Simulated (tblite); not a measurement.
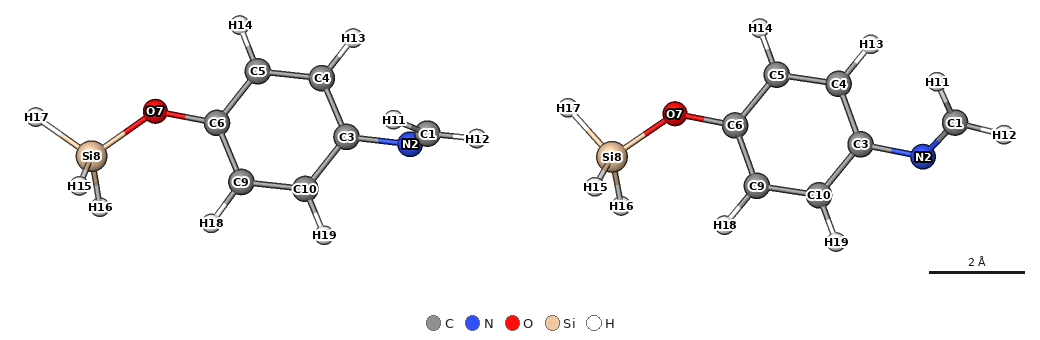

Two geometries of C$_{7}$H$_{9}$NOSi, drawn at one scale. One is the start of a relaxation, the other its converged end. A ball-and-stick model, seen from a free direction.

Method: tblite, GFN2-xTB geometry optimisation, gas phase. 

Q: Which geometry has the lower energy?

A: The right one is the relaxed one. The atom that moves furthest after the best rigid fit is H11 (1.04 Å). Largest moves by element: H 1.04 Å, N 0.39 Å, C 0.34 Å, Si 0.12 Å, O 0.06 Å. Some distances before and after: Si8–H17 1.490 → 1.454 Å, C1–N2 1.287 → 1.255 Å, O7–Si8 1.654 → 1.625 Å, Si8–H15 1.489 → 1.465 Å. Among the angles between lasting bonds that change: O7–Si8–H17 109.7° → 98.9°, C1–N2–C3 117.0° → 123.3°, H15–Si8–H17 108.8° → 113.3°. Among other motions, torsion angles change about N2–C3 by about 45°. After 114 geometry steps the energy has fallen by 0.289 eV. The run took 0.68 s on 1 thread of AMD EPYC 9R45 96-Core Processor, with other jobs on the host.
